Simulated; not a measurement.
SrPd2: geometry relaxation

The run: geometry relaxation of SrPd2 (3 atoms in the cell). Method and program: DFT PBE, scalar-relativistic, plane waves, PAW, no spin polarisation.

The structure was made by a generator, so it may or may not be a known phase. Figures and captions count atoms from 1; the log counts them from 0 in places.

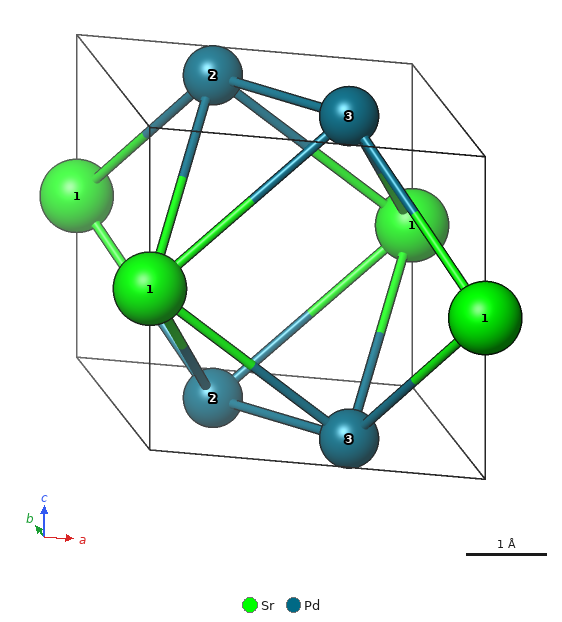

The structure as given in the input (ball-and-stick view of the cell of the calculation, seen slightly off an axis; atoms are numbered from 1 in the order of the input). An atom can appear more than once, as a periodic image.

### Input file
```yaml
crystal:
  lattice:
    - [4.4522181036, 0.0, 0.0]
    - [-2.2261090518, 3.8557339809, 0.0]
    - [0.0, 0.0, 4.2284583505]
  atoms:
    - { symbol: Sr, position: [0.0, 0.0, 0.5] }
    - { symbol: Pd, position: [0.3333333333, 0.6666666667, 0.0] }
    - { symbol: Pd, position: [0.6666666667, 0.3333333333, 0.0] }
basis:
  ecutwfc: 420
kpoints:
  mp_grid: { grid: [12, 12, 12] }
hamiltonian:
  xc: pbe
scf:
  occupations: { method: gaussian, width: 0.1 }
output:
  forces: true
  stress: true
  eigenvalues: true
  write_density: true
  write_potential: true
  elf: true
  volumetric_format: npy
relax:
  adjacent_minimum: "off"
  f_tol: 0.01
  max_steps: 80
  cell: { stress_tol: 0.05 }
```

Run as:
```bash
dft run input.yaml --threads 1 --pin off --max-ram 2560MiB --backend cpu --events-out ev --progress --plain --runs-dir out
```

### The program's output
```
Engine: dft, x86_64-unknown-linux-gnu
Pseudopotentials: kind: paw
Pseudopotential: Sr, paw, valence charge 10, recommended cutoff 420 eV (normal), Sr.paw
Pseudopotential: Pd, paw, valence charge 18, recommended cutoff 420 eV (normal), Pd.paw
Functional definition: PBE
  parameter kappa = 0.804
  parameter beta = 0.06672455060314922
  exchange = pbe_x(kappa = kappa, mu = beta*pi^2/3)
  correlation = pbe_c(beta = beta)
Crystal: 3 atoms, lattice volume = 72.588 Å³
Basis set: ecut = 420 eV, 1413 PW (Γ), exchange–correlation on 60×60×60 points (8 copies of the dense FFT grid, shifted against one another)
Bands: 28, of which v1, the nominal top of the filled ones, is band 23 counted from 1 (22 counted from 0)
Symmetry: 24 space group operations
Space group: P6/mmm (ITA 191), of the structure as read, at distance tolerance 4.2e-5 Å
k-points: 133 of 1728
Non-local potential: Sr, projectors of the file, l = 0: 3, l = 1: 2, l = 2: 2
Non-local potential: Pd, projectors of the file, l = 0: 2, l = 1: 2, l = 2: 2, l = 3: 1
PAW form: soft (Blöchl's): semilocal exchange-correlation on the pseudo side does not see the compensation charge
PAW one-centre angular grid: Sr, 110 points (default); XC on 64 Gauss nodes
PAW one-centre angular grid: Pd, 590 points (default); XC on 64 Gauss nodes
Initial density: superposition of atomic densities (neutral atoms: chi_scale 0, normalization atom), corrected by the library's trained network
Initial wavefunctions: pseudopotential atomic-orbital guess
Functional: x = pbe(κ = 0.804, μ = 0.2195149727645171), c = pbe(β = 0.06672455060314922)
SCF iter   1: F=—  HF=-17491.397649 eV  |F-HF|=—  |Δ(HF+E_count)|=         —  Δρ=4.12e-3  dr2=4.33e-3  ethr=1.77e-3  ⟨swp⟩=6.5  Hψ=17491  notcnv=0
preconditioner: auto → Kerker (q_TF=auto, 2.529 Å⁻¹)  [metal: Δε(μ)=0.003 eV  Ē_g=8.546 eV  σ=0.100 eV  W_gap=0.02  n_scr=20 (ndim 8)  ℏωp=23.1 eV  f_vac=0.000  D(μ)=0.47/eV (n_scr^D=0)]
SCF iter   2: F=—  HF=-17491.402802 eV  |F-HF|=—  |Δ(HF+E_count)|=   5.15e-3  Δρ=2.91e-3  dr2=6.49e-3  ethr=9.41e-6  ⟨swp⟩=3.0  Hψ=8565  notcnv=0
SCF iter   3: F=—  HF=-17491.402145 eV  |F-HF|=—  |Δ(HF+E_count)|=   6.57e-4  Δρ=1.34e-3  dr2=1.70e-3  ethr=9.41e-6  ⟨swp⟩=1.5  Hψ=4140  notcnv=0
SCF iter   4: F=—  HF=-17491.401919 eV  |F-HF|=—  |Δ(HF+E_count)|=   2.25e-4  Δρ=3.62e-4  dr2=2.20e-4  ethr=3.69e-6  ⟨swp⟩=1.6  Hψ=4093  notcnv=0  defer=1
SCF iter   5: F=—  HF=-17491.401870 eV  |F-HF|=—  |Δ(HF+E_count)|=   4.98e-5  Δρ=1.12e-4  dr2=2.02e-5  ethr=4.79e-7  ⟨swp⟩=2.3  Hψ=4826  notcnv=0  defer=1
SCF iter   6: F=—  HF=-17491.401865 eV  |F-HF|=—  |Δ(HF+E_count)|=   4.60e-6  Δρ=4.04e-5  dr2=1.70e-6  ethr=4.40e-8  ⟨swp⟩=2.1  Hψ=5310  notcnv=0  defer=1
SCF iter   7: F=—  HF=-17491.401865 eV  |F-HF|=—  |Δ(HF+E_count)|=   4.87e-7  Δρ=1.26e-5  dr2=2.47e-7  ethr=3.69e-9  ⟨swp⟩=2.1  Hψ=5278  notcnv=0  defer=1
SCF iter   8: F=—  HF=-17491.401866 eV  |F-HF|=—  |Δ(HF+E_count)|=   4.16e-8  Δρ=8.60e-6  dr2=1.23e-7  ethr=2.17e-10  ⟨swp⟩=11.9  Hψ=25654  notcnv=0
SCF iter   9: F=-17491.401865 eV  HF=-17491.401866 eV  |F-HF|=3.48e-8  |Δ(HF+E_count)|=   1.49e-8  Δρ=5.07e-6  dr2=3.87e-8  ethr=2.17e-10  ⟨swp⟩=8.1  Hψ=21378  notcnv=0
SCF 1 converged in 9 iterations: F = -17491.401865 eV  dr2 = 3.87e-8
  greatest PAW one-centre occupation: 0.999 electrons in one spin orbital (limit 2), on the Pd atom at site 2 (counted from 0), in its partial waves of l = 0
relax step   1: F+E_penalty+E_count = -17491.40186548 eV  Δ(F+E_penalty+E_count) = +0.000e0 eV  max|allowed force component| = 1.850e-16 eV/Å  Δτ_max = 0.0000 Å  P = +0.160 GPa  Ω = 72.588 Å³  (9 SCF iters, dr2 threshold 1.00e-7 eV, accepted)
Crystal: 3 atoms, lattice volume = 72.759 Å³
Initial density: handed on by an earlier stage of this run
Initial wavefunctions: those handed on with the density
iter 1 solved again at ethr=8.49e-7 eV; its pass at ethr=3.10e-3 eV (dr2=3.91e-4 eV) is discarded
SCF iter   1: F=—  HF=-17491.402028 eV  |F-HF|=—  |Δ(HF+E_count)|=         —  Δρ=5.73e-4  dr2=4.19e-4  ethr=8.49e-7  ⟨swp⟩=2.0  Hψ=17423  notcnv=0
preconditioner: auto → Kerker (q_TF=auto, 2.528 Å⁻¹)  [metal: Δε(μ)=0.020 eV  Ē_g=8.551 eV  σ=0.100 eV  W_gap=0.11  n_scr=20 (ndim 8)  ℏωp=23.0 eV  f_vac=0.000  D(μ)=0.47/eV (n_scr^D=0)]
SCF iter   2: F=—  HF=-17491.401983 eV  |F-HF|=—  |Δ(HF+E_count)|=   4.45e-5  Δρ=2.46e-4  dr2=9.50e-5  ethr=8.49e-7  ⟨swp⟩=1.0  Hψ=3724  notcnv=0
SCF iter   3: F=—  HF=-17491.401964 eV  |F-HF|=—  |Δ(HF+E_count)|=   1.90e-5  Δρ=8.95e-5  dr2=1.63e-5  ethr=2.07e-7  ⟨swp⟩=1.0  Hψ=3734  notcnv=0
SCF iter   4: F=—  HF=-17491.401960 eV  |F-HF|=—  |Δ(HF+E_count)|=   3.68e-6  Δρ=3.61e-5  dr2=1.11e-6  ethr=3.54e-8  ⟨swp⟩=2.1  Hψ=4686  notcnv=0
iter 5 did not close the SCF: its close was put off for the readings that it lacked (scf_convergence_deferred on its scf_iter line)
SCF iter   5: F=-17491.401960 eV  HF=-17491.401960 eV  |F-HF|=7.72e-9  |Δ(HF+E_count)|=   3.15e-7  Δρ=8.57e-6  dr2=4.58e-8  ethr=2.40e-9  ⟨swp⟩=2.0  Hψ=5527  notcnv=0
SCF iter   6: F=-17491.401960 eV  HF=-17491.401960 eV  |F-HF|=3.13e-10  |Δ(HF+E_count)|=   6.06e-9  Δρ=1.69e-6  dr2=2.83e-9  ethr=9.95e-11  ⟨swp⟩=6.8  Hψ=24745  notcnv=0
SCF 2 converged in 6 iterations: F = -17491.401960 eV  dr2 = 2.83e-9
relax step   2: F+E_penalty+E_count = -17491.40196015 eV  Δ(F+E_penalty+E_count) = -9.467e-5 eV  max|allowed force component| = 2.899e-16 eV/Å  Δτ_max = 0.0000 Å  P = -0.040 GPa  Ω = 72.759 Å³  energy of the carried Pulay correction = -4.044e-5 eV  (6 SCF iters, dr2 threshold 1.37e-7 eV, accepted)
Initial wavefunctions: pseudopotential atomic-orbital guess (no wavefunctions were taken with the density)
iter 1 solved again at ethr=1.57e-5 eV; its pass at ethr=3.10e-3 eV (dr2=7.21e-3 eV) is discarded
SCF iter   1: F=—  HF=-17491.401948 eV  |F-HF|=—  |Δ(HF+E_count)|=         —  Δρ=3.99e-5  dr2=3.56e-7  ethr=1.57e-5  ⟨swp⟩=2.1  Hψ=23504  notcnv=0
eigensolver tolerance schedule: the retry pair's looser diagonalisation over-reported the residual by 20237.65 of it (diagonalisation noise at an unbounded share of the residual, at the tolerance the schedule requests for it); recorded, not acted on — ethr = c·dr2/N_el stays at c = 1.0e-1
preconditioner: auto → Kerker (q_TF=auto, 2.528 Å⁻¹)  [metal: Δε(μ)=0.020 eV  Ē_g=8.546 eV  σ=0.100 eV  W_gap=0.11  n_scr=20 (ndim 8)  ℏωp=23.0 eV  f_vac=0.000  D(μ)=0.47/eV (n_scr^D=0)]
SCF iter   2: F=—  HF=-17491.401999 eV  |F-HF|=—  |Δ(HF+E_count)|=   5.13e-5  Δρ=2.05e-5  dr2=6.75e-8  ethr=7.75e-10  ⟨swp⟩=4.0  Hψ=11359  notcnv=0
SCF iter   3: F=—  HF=-17491.402001 eV  |F-HF|=—  |Δ(HF+E_count)|=   1.12e-6  Δρ=1.38e-5  dr2=2.87e-8  ethr=1.47e-10  ⟨swp⟩=1.0  Hψ=3724  notcnv=0
SCF iter   4: F=—  HF=-17491.402002 eV  |F-HF|=—  |Δ(HF+E_count)|=   9.72e-7  Δρ=2.06e-6  dr2=3.52e-9  ethr=6.23e-11  ⟨swp⟩=1.5  Hψ=4019  notcnv=0
SCF iter   5: F=—  HF=-17491.402002 eV  |F-HF|=—  |Δ(HF+E_count)|=   1.17e-8  Δρ=8.89e-7  dr2=1.24e-9  ethr=7.66e-12  ⟨swp⟩=1.0  Hψ=3736  notcnv=0
SCF iter   6: F=—  HF=-17491.402002 eV  |F-HF|=—  |Δ(HF+E_count)|=  9.46e-11  Δρ=4.62e-7  dr2=1.96e-10  ethr=2.69e-12  ⟨swp⟩=1.5  Hψ=4102  notcnv=0
SCF iter   7: F=—  HF=-17491.402002 eV  |F-HF|=—  |Δ(HF+E_count)|=  4.37e-11  Δρ=1.98e-7  dr2=4.14e-11  ethr=1.00e-12  ⟨swp⟩=1.0  Hψ=3724  notcnv=0
SCF iter   8: F=-17491.402002 eV  HF=-17491.402002 eV  |F-HF|=3.64e-12  |Δ(HF+E_count)|=  1.09e-11  Δρ=4.83e-8  dr2=2.60e-12  ethr=1.00e-12  ⟨swp⟩=6.1  Hψ=15806  notcnv=0
SCF 3 converged in 8 iterations: F = -17491.402002 eV  dr2 = 2.60e-12
relax step   3: F+E_penalty+E_count = -17491.40200153 eV  Δ(F+E_penalty+E_count) = -4.138e-5 eV  max|allowed force component| = 2.961e-16 eV/Å  Δτ_max = 0.0000 Å  P = -0.041 GPa  Ω = 72.759 Å³  stress off target by 4.16e-2 GPa  SCF on the basis re-selected at this cell (its energy is not comparable with the rows above)  (8 SCF iters)
```

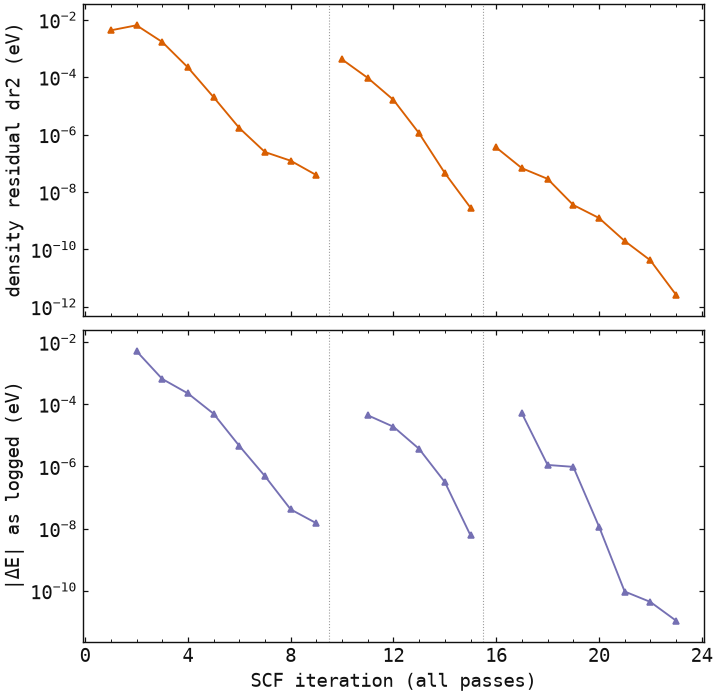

Convergence of the self-consistent field: density residual dr2 and size of the energy change against the SCF iteration. The dotted lines part the SCF passes of the relaxation: geometry steps, rejected trials and re-solves on a re-selected basis. The passes take 9, 6 and 8 iterations.

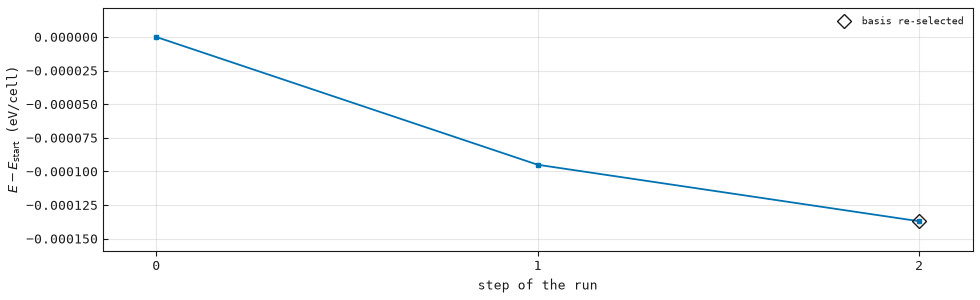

Progress of the relaxation, step by step (the first geometry is step 0 here and step 1 in the log). Over 1 geometry step the energy falls by 0.1 meV per cell of the calculation. All forces vanish by symmetry, so only the cell relaxes. The pressure goes from 0.16 to −0.04 GPa. The atoms keep their places relative to the cell (all moves are under 0.005 Å). The volume changes by +0.2 %, with a = b 4.452 → 4.459 Å (+0.1 %), c 4.228 → 4.226 Å (−0.1 %). The space group stays P6/mmm (No. 191). A last SCF at the same geometry on a re-selected plane-wave basis shifts the energy by next to nothing (0.0 meV per cell of the calculation). (Atoms are counted from 1 in the order of the input.)

```
basis re-selected at this cell: Δ(F+E_penalty+E_count) = -4.138e-5 eV, ΔP = -0.001 GPa vs the last step (what re-selecting the basis moved, of the pressure what is left beyond the Pulay correction that the steps carried, after the strain that the cell walked since its last selection, with what the two solves' SCF thresholds leave and, on support functions, any second-order correction that the steps lacked; it is no measure of the basis error at this ecutwfc). This SCF's stress stands 4.16e-2 GPa from its target on what of the cell is left free (relax.cell.stress_tol is 5.00e-2 GPa) and its largest allowed force component is 2.96e-16 eV/Å (relax.f_tol is 1.00e-2 eV/Å): within both
SCF converged after 8 iterations
Free energy (F): -17491.402002 eV
Harris-Foulkes:  -17491.402002 eV  (|F-HF|=3.64e-12)
Internal energy: -17491.399639 eV  (E = F + TS)
E sigma→0 (E₀):  -17491.400820 eV
Entropy (-TS):   -0.002363 eV (-0.788 meV/atom)
Fermi energy:    11.240742 eV
--- Per-component energies (eV) ---
  E_band       = -628.554724
  E_kinetic    = 1276.429387
  E_local      = -6171.071338  (includes V_loc(G=0)·N_el)
  E_nonlocal   = 636.077643
  E_hartree    = 2458.976207
  E_xc         = -510.666049
  E_vxc        = -585.031033  (∫ρ·V_xc dr)
  E_paw        = -10196.628952  (= ΣΔE_a)
  E_vpaw       = -702.912284  (= ΣTr[D̂ρ^β])
  E_aug_tail   = 0.000408  (compensation charges beyond the density's cutoff)
  E_ewald      = -4984.516946
  E_smearing   = -0.002363  (= −TS)
  E_closure    = 0.000000  (closes the sum)
  Σ components = -17491.402002   (vs F -17491.402002, Δ=0.00e0)
--- Forces (eV/Å), atoms counted from 1 ---
  atom   1  Sr     0.00000000    -0.00000000     0.00000000
  atom   2  Pd    -0.00000000    -0.00000000    -0.00000000
  atom   3  Pd    -0.00000000     0.00000000     0.00000000
  max |Σ_I F_I| component: 3.70e-17 eV/Å
--- Stress (GPa, compression-positive) ---
       -0.041572      -0.000000      -0.000000
       -0.000000      -0.041572      -0.000000
       -0.000000      -0.000000      -0.040786
  P = ⅓ Tr σ = -0.0413 GPa (-0.413 kbar)
--- Band table (eV; the first three rows and the last of 133) ---
  k-point 0: bands = ["-72.5110", "-72.4447", "-38.4649", "-38.4649", "-38.1732", "-38.1732", "-38.0606", "-37.9946", "-23.4356", "-5.4461", "-5.4461", "-5.3946", "6.3900", "8.0469", "8.6861", "8.6861", "8.7495", "8.7495", "8.9466", "8.9466", "9.9977", "10.0415", "10.0415", "14.2907", "14.2907", "14.6294", "15.7046", "17.3717"]
  k-point 1: bands = ["-72.5110", "-72.4447", "-38.4648", "-38.4648", "-38.1732", "-38.1732", "-38.0607", "-37.9946", "-23.4352", "-5.4453", "-5.4453", "-5.4056", "6.4528", "8.0842", "8.6514", "8.6514", "8.7624", "8.7624", "8.9268", "8.9268", "10.0246", "10.0535", "10.0535", "14.3810", "14.3836", "14.3836", "15.7148", "17.2908"]
  k-point 2: bands = ["-72.5110", "-72.4447", "-38.4648", "-38.4648", "-38.1732", "-38.1732", "-38.0608", "-37.9947", "-23.4339", "-5.4431", "-5.4431", "-5.4355", "6.6286", "8.2006", "8.5792", "8.5792", "8.7769", "8.7769", "8.8751", "8.8751", "10.0841", "10.0841", "10.0995", "13.6765", "14.6512", "14.6512", "15.8871", "17.0993"]
  k-point 132: bands = ["-72.4779", "-72.4779", "-38.4972", "-38.3197", "-38.3197", "-38.1402", "-38.0284", "-38.0284", "-23.4232", "-5.5190", "-5.5114", "-5.5114", "7.3589", "7.9874", "8.2261", "8.2261", "9.1033", "9.1033", "10.0429", "10.0429", "10.5619", "10.9384", "10.9384", "11.4002", "13.3155", "13.3299", "13.3299", "17.3605"]
--- Relaxed structure (2 steps of the walk, 2 accepted, 1 SCFs on fresh bases) ---
  F+E_penalty+E_count = -17491.40200153 eV   max|allowed force component| = 2.961e-16 eV/Å   (the final SCF, on the basis selected at the relaxed cell)
  cell:  # Å, volume = 72.7595 Å³
    - [4.458876891124506, 1.0962942283146533e-33, 6.851838926966583e-35]
    - [-2.229438445562253, 3.861500660061203, 2.507947109908879e-35]
    - [6.50747893586134e-35, 6.50747893586134e-35, 4.225791664061737]
  atoms:
    - { symbol: Sr, position: [3.4388482048876473e-35, 1.1099947097122813e-35, 0.49999999999999994] }
    - { symbol: Pd, position: [0.33333333333333326, 0.6666666666666665, 1.9768601807774232e-38] }
    - { symbol: Pd, position: [0.6666666666666665, 0.33333333333333326, -3.953720361555648e-38] }
```

### Trajectory as extended XYZ (Å, eV, eV/Å), 3 frames, from step=1 to step=3
```
3
Lattice="4.4522 0.0000 0.0000 -2.2261 3.8557 0.0000 0.0000 0.0000 4.2285" Properties=species:S:1:pos:R:3:forces:R:3 step=1 energy=-17491.40186 pressure_GPa=0.16
Sr    0.0000    0.0000    2.1142    0.0000   0.0000   0.0000
Pd    0.0000    2.5705    0.0000    0.0000   0.0000   0.0000
Pd    2.2261    1.2852    0.0000    0.0000   0.0000   0.0000
3
Lattice="4.4589 0.0000 0.0000 -2.2294 3.8615 0.0000 0.0000 0.0000 4.2258" Properties=species:S:1:pos:R:3:forces:R:3 step=2 energy=-17491.40196 pressure_GPa=-0.04
Sr    0.0000    0.0000    2.1129    0.0000   0.0000   0.0000
Pd    0.0000    2.5743    0.0000    0.0000   0.0000   0.0000
Pd    2.2294    1.2872    0.0000    0.0000   0.0000   0.0000
3
Lattice="4.4589 0.0000 0.0000 -2.2294 3.8615 0.0000 0.0000 0.0000 4.2258" Properties=species:S:1:pos:R:3:forces:R:3 step=3 energy=-17491.40200 pressure_GPa=-0.04
Sr    0.0000    0.0000    2.1129    0.0000   0.0000   0.0000
Pd    0.0000    2.5743    0.0000    0.0000   0.0000   0.0000
Pd    2.2294    1.2872    0.0000    0.0000   0.0000   0.0000
```

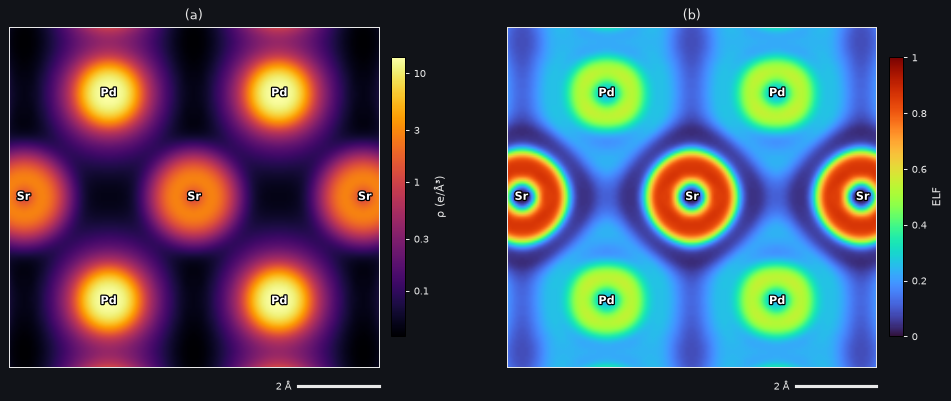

(a) valence pseudo-density; (b) ELF on the (110) plane of the conventional cell. Atoms in the plane: Sr and Pd. Sr–Pd (3.33 Å): ρ is about 0.1 e/Å³ halfway; the ELF is about 0.10 at the midpoint; no localised pair between them. Away from the nuclei the density in this plane falls to 0.04 e/Å³ at its lowest. The strong features right at Sr and Pd lie inside the PAW spheres (semicore, d or f shells) and say nothing about bonding. In a PAW calculation such maps are meaningful between the atoms, not at the nuclei.

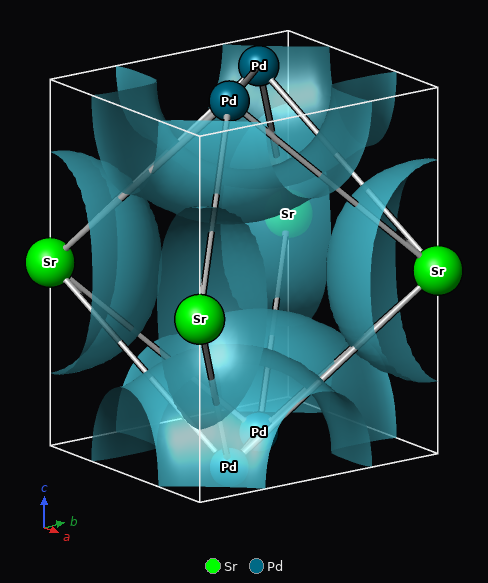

Isosurface of the valence pseudo-density at 0.15 e/Å³ (cyan), seen slightly off an axis. Sticks mark near contacts. The outline is the cell set on symmetry axes. At this value the density is joined into sheets; it holds about 95 % of the electrons treated as valence (semicore included). It is pinched off along the Sr–Pd (3.33 Å) contacts. On the grid the lowest density along these lines, outside the cores, is 0.42 e/Å³ (Pd–Pd, 2.57 Å) and 0.1 e/Å³ (Sr–Pd, 3.33 Å).

### Key numbers

- outcome: converged
- space group (tolerance 0.01 Å): P6/mmm (191)
- electrons treated: 46
- free energy: −17491.4020 eV
- Fermi energy: 11.241 eV
- gap on the k-point mesh: none (metallic)
- pressure: −0.04 GPa
- final volume: 72.76 Å³
- largest force (length of the vector) at the end: under 0.001 eV/Å
- final cell: a = 4.459 Å, b = 4.459 Å, c = 4.226 Å, α = 90.00°, β = 90.00°, γ = 120.00°
- hardware: 1 thread of Intel Xeon @ 2.50GHz (Skylake/Cascade Lake), 12 GiB of memory available, shared host
- wall time: 64 s
- peak memory: 0.52 GiB
